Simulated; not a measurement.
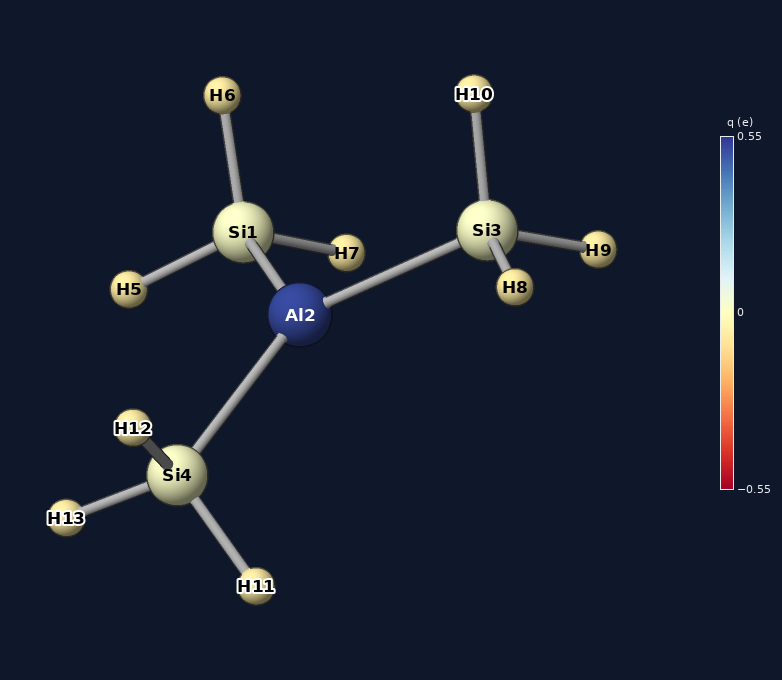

Atoms are coloured by their Mulliken charges. The computed geometry is a stationary point of PBE0-D4/def2-TZVP, a saddle point of order 1. Level of theory: RKS r2SCAN-D4/def2-TZVPP.

Give the Mulliken charges atom by atom.

| atom | value (e) |
| --- | --- |
| Si1 | 0.01 |
| Al2 | 0.51 |
| Si3 | 0.01 |
| Si4 | 0.01 |
| H5 | −0.06 |
| H6 | −0.06 |
| H7 | −0.06 |
| H8 | −0.06 |
| H9 | −0.06 |
| H10 | −0.06 |
| H11 | −0.06 |
| H12 | −0.06 |
| H13 | −0.06 |

Mulliken values depend strongly on the basis set and can even reverse the polarity of a bond.

Run time: the r2SCAN-D4/def2-TZVPP single point behind this (13 atoms in its input) took 4.7 s on 4 threads of Arm Neoverse V2. The host was shared, so the time is rough. The program was a development build.
